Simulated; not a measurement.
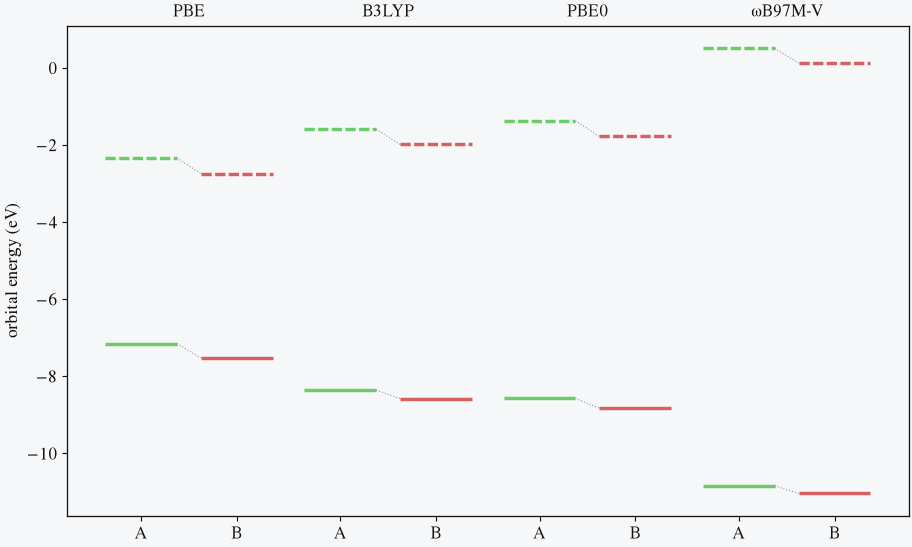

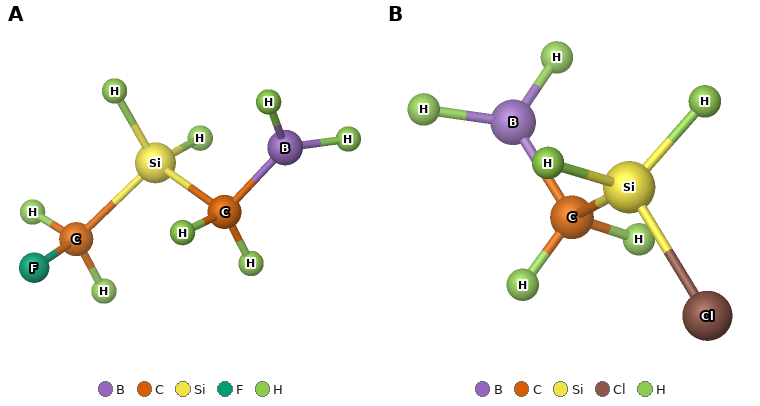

One change: A, C₂H₈BFSi (SMILES BC[SiH2]CF), becomes B, CH₆BClSi (SMILES BC[SiH2]Cl). CH₂F (bound through C) on Si is replaced by Cl. HOMO (solid) and LUMO (dashed) computed in def2-TZVPP at PBE0-D4/def2-TZVP geometries, both minima by their frequencies, gas phase. Empty levels above zero depend strongly on the basis.

Q: What does the change do to HOMO and LUMO?

A: PBE: the HOMO falls by 0.38 eV, the LUMO falls by 0.41 eV, and the separation goes from 4.82 to 4.79 eV. B3LYP: the HOMO falls by 0.21 eV, the LUMO falls by 0.40 eV, and the separation goes from 6.77 to 6.59 eV. PBE0: the HOMO falls by 0.26 eV, the LUMO falls by 0.40 eV, and the separation goes from 7.20 to 7.05 eV. ωB97M-V: the HOMO falls by 0.20 eV, the LUMO falls by 0.38 eV, and the separation goes from 11.35 to 11.17 eV.

Q: Do the functionals agree on the effect?

A: They agree on the direction for both levels; the HOMO shift lies between −0.38 and −0.20 eV and the LUMO shift between −0.41 and −0.38 eV, while the separations themselves differ by up to 6.5 eV between functionals.

Known limits of this run: one conformer of each flexible molecule.
